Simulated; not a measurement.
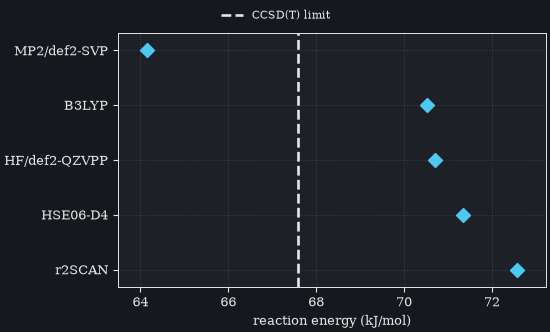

Electronic reaction energy of CH₄F₂SSi (FC[SiH](F)S) + CH₃Cl (CCl) → C₂H₅ClF₂Si (FC[SiH](F)CCl) + H₂S (S) (SMILES in brackets) at several levels (functionals in def2-TZVPP unless a basis is named), isolated molecules at PBE0-D4 triple-zeta geometries, minima by their frequencies, no zero-point or thermal terms. The line is frozen-core CCSD(T) at the basis limit (MP2 extrapolated from triple and quadruple zeta, plus CCSD(T) less MP2 in a smaller set). No dispersion term is added to B3LYP and r2SCAN. The distance of MP2/def2-SVP to the limit includes basis error.

Which level comes closest to the line (CCSD(T) limit), and which misses most?

Answer. Closest B3LYP (70.5 kJ/mol), against 67.6 kJ/mol; farthest r2SCAN (72.6 kJ/mol).

Give the values.

Answer.
```csv
level,kJ/mol,less CCSD(T) limit
MP2/def2-SVP,64.2,−3.4
B3LYP,70.5,2.9
HF/def2-QZVPP,70.7,3.1
HSE06-D4,71.3,3.7
r2SCAN,72.6,5.0
CCSD(T) limit,67.6,0.0
```

Known limits of this run: one conformer of each flexible molecule.
